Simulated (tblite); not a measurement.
**C₇H₁₄P₂: geometry, infrared bands and NMR shifts**

The runs use tblite 0.8.0 and PySCF 2.14.0, with density-fitted response routines of our own; the level of theory stands in each step. All values are computed, except where a source is named. Atoms count from 0, in the outputs and in this text.

**1. The starting structure**

23 atoms, charge 0, multiplicity 1; geometry from: force field or distance geometry start.

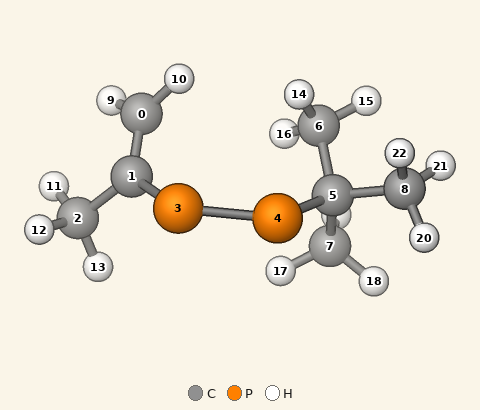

The starting geometry (carbon grey, phosphorus orange, hydrogen white), atoms numbered; sticks join atoms by distance.

**2. Geometry optimisation with GFN2-xTB**

Job settings and geometry (Å):

```
{"job": {"kind": "relax", "xc": "GFN2-xTB", "basis": "xTB"}, "charge": 0, "multiplicity": 1}
C      2.380600    -1.094700     0.281600
C      2.294300     0.096800     0.894900
C      3.388700     1.067800     0.545000
P      0.977400     0.500300     2.103900
P     -0.951700     0.488300     1.760600
C     -1.585100     0.059600     0.083800
C     -1.008100    -1.213200    -0.501100
C     -1.360100     1.149000    -0.943300
C     -3.064700    -0.257300     0.274700
H      3.190700    -1.221100    -0.407400
H      1.646200    -1.885800     0.458200
H      4.105600     0.563400    -0.120500
H      3.887000     1.295800     1.520000
H      2.991900     2.010700     0.129600
H     -0.776300    -1.854000     0.361900
H     -1.766700    -1.758300    -1.087400
H     -0.170300    -0.919600    -1.126600
H     -0.471600     1.734800    -0.725400
H     -2.273600     1.750200    -1.099100
H     -1.171800     0.613500    -1.918500
H     -3.642400     0.623500     0.599900
H     -3.512000    -0.710600    -0.627600
H     -3.112700    -1.012100     1.098800
```

Launch:

```bash
$ OMP_NUM_THREADS=1 python probes_run.py task.json out
```

One launch serves the whole session: the jobs run in the order shown.

Q: Estimate the wall time and peak memory of this first job on 1 thread of Arm Neoverse V1, shared host.

About 2.1 s, with a peak of 0.18 GiB.
